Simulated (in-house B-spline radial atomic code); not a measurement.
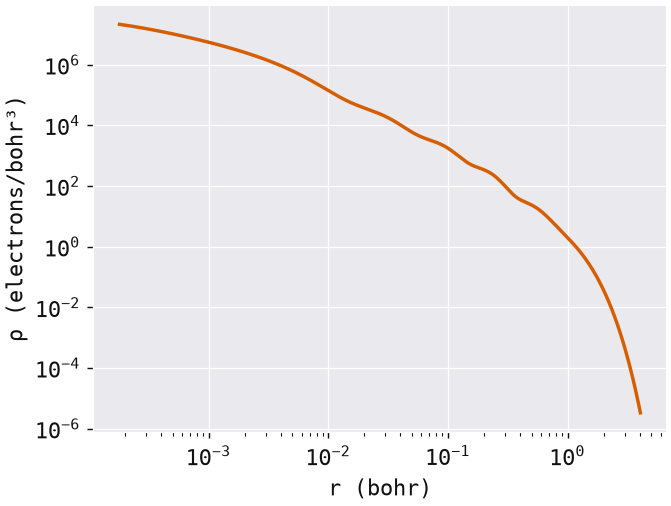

The roentgenium ion Rg⁸⁺ in the configuration [Xe] 4f13 5d10 5f14 6s2 6p6 6d4 (open shells shared over both j by 2j + 1). The calculation used an in-house B-spline radial code at this level: Dirac-Hartree-Fock, average of configuration, Fermi nucleus, basis-set limit.

The plot shows the electron density ρ(r) on a logarithmic scale.

Read the plot.

Answer. The density falls from 2.2×10⁷ electrons/bohr³ at the inner end (r = 0.00018 bohr) to 0.001 at r = 2.83 bohr, a common measure of the size of an atom or ion. The steps in the slope mark the shells; the radial density has its minima at 0.014, 0.055, 0.16 and 0.41 bohr.

The calculation behind this took 1.3 s (wall time) on one thread (processor not recorded).
